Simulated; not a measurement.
The Po³⁸⁺ ion in the configuration [Kr] 4d10. Level of theory: Dirac Kohn-Sham, BLYP, spin-unpolarised, spherical densities, finite nucleus. Computed with the in-house radial solver.

```
Z 84
configuration [Kr] 4d10
relativity Dirac
functional b88,lyp
spin unpolarised
j_filling energy
nucleus finite rms 5.5628 fm
c 137.035999084
```

Wanted: the number of electrons inside radius r (solid) and the radial density 4πr²ρ (dashed).

The count levels off at 46 electrons. Half of them lie within 0.172 bohr, 90 % within 0.441 bohr and 99 % within 0.629 bohr. The radial density has minima at 0.0205, 0.0852 and 0.249 bohr, where the count stands at 2.0, 11.1 and 29.0; these part the shells that the density resolves.

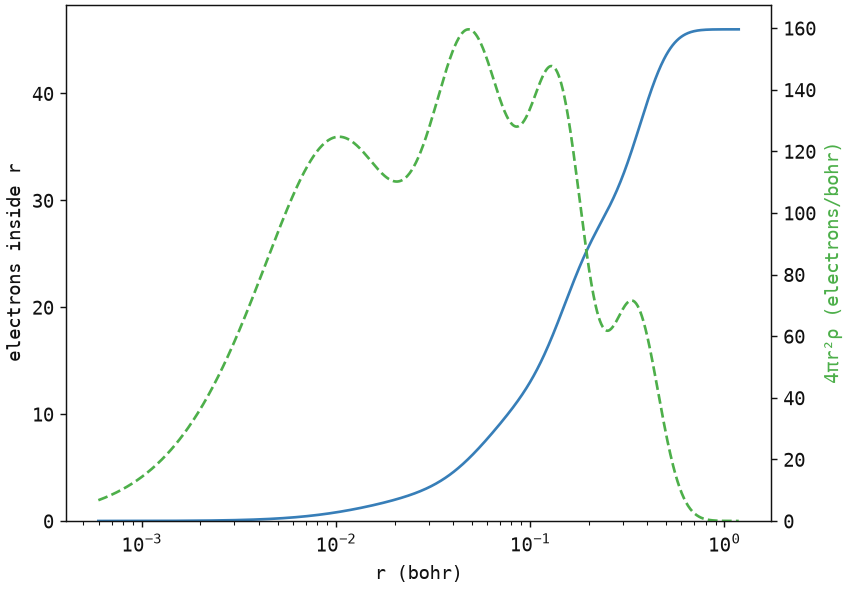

Timing: the run behind this took 0.09 s on one thread (processor not recorded).
